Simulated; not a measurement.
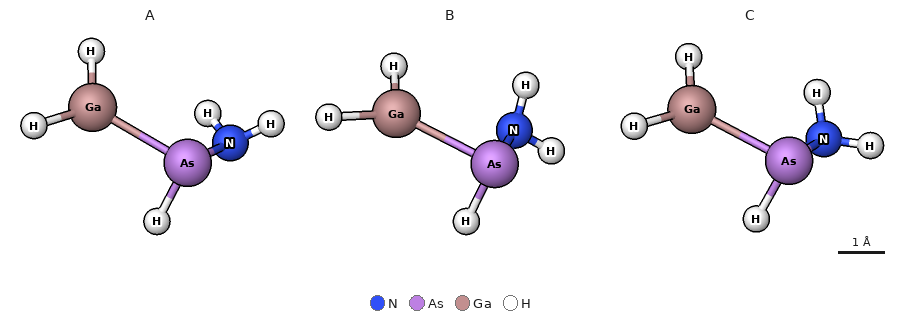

3 geometries from one relaxation of GaAsNH$_{5}$, in shuffled order. Style: ball-and-stick. Shown at a tilt.

The start comes from GFN2-xTB.

These are results of an electronic-structure code, RKS PBE0-D4/def2-TZVP, not measurements. Settings: force threshold 0.005 eV/Å; at most 150 steps.

### Order the frames from highest to lowest energy.

B, C, A. They are steps 0, 4, 16, at +27.9 kJ/mol, +4.67 kJ/mol relative to the last. Over 13 accepted moves (16 points after the start) the energy falls by 27.9 kJ/mol. The largest force component goes from 0.73 to 0.0021 eV/Å. The line search rejected the trial steps at points 7, 10, 13 of the run, counted from 0. An H atom moves most after the best rigid fit: 1.05 Å. By element the largest moves are H 1.05 Å, N 0.44 Å, As 0.21 Å, Ga 0.16 Å. Near-neighbour distances that change, for instance: Ga–H 1.626 → 1.571 Å, Ga–H 1.612 → 1.576 Å, As–Ga 2.445 → 2.416 Å, As–N 1.880 → 1.870 Å. Bond angles that change, for instance: N–As–Ga 82.3° → 101.8°, As–Ga–H 133.9° → 120.3°, H–Ga–H 109.3° → 121.0°. Among other motions, groups turn about As–N by about 75°. Cost: 45 s on 4 threads of Arm Neoverse V1, on a shared host.
